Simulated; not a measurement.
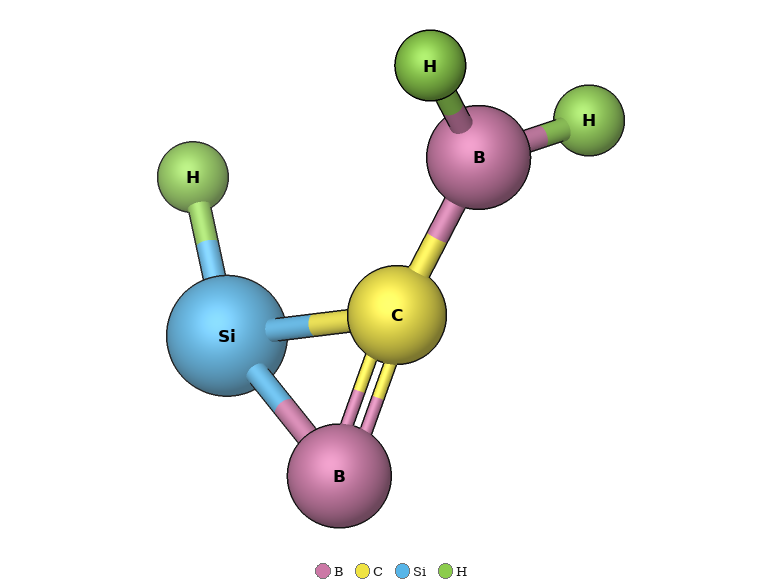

The species is neutral and a spin doublet. Computed geometry: PBE0-D4/def2-TZVP optimisation. No frequency run is at hand to confirm it as a minimum. Properties computed with UKS PBE0-D4/def2-TZVP.

What does the calculation give?

The species is CH3B2Si (`BC1=B[SiH]1`).
- dipole moment: 1.87 D
- ⟨S²⟩ of the determinant: 0.768
- dispersion correction: −13.6 kJ/mol

Run time: the PBE0-D4/def2-TZVP relaxation behind this (7 atoms in its input) took 72 s on 2 threads of Arm Neoverse V2. The host was shared, so the time is rough. The program was a development build.
